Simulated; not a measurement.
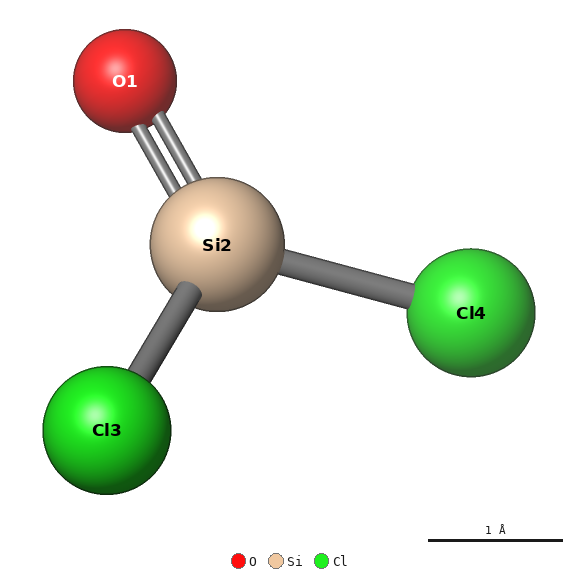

The view is orthographic, and the bar gives the scale. The computed structure is the end point of a PBE0-D4/def2-TZVP optimisation. No frequency run is at hand to confirm it as a minimum.

Reconstruct the coordinates (Å) as seen: x to the right, y up, z towards the viewer, origin at the mean of the atomic positions.

```xyz
4
SiCl2O
O   -0.79   1.40  -0.60
Si  -0.10   0.17  -0.07
Cl  -0.93  -1.23   1.10
Cl   1.81  -0.34  -0.43
```

Cost: the PBE0-D4/def2-TZVP relaxation behind this (4 atoms in its input) took 15 s of wall time on 2 threads of Arm Neoverse V2. The host was shared, so the time is rough. The program was a development build.
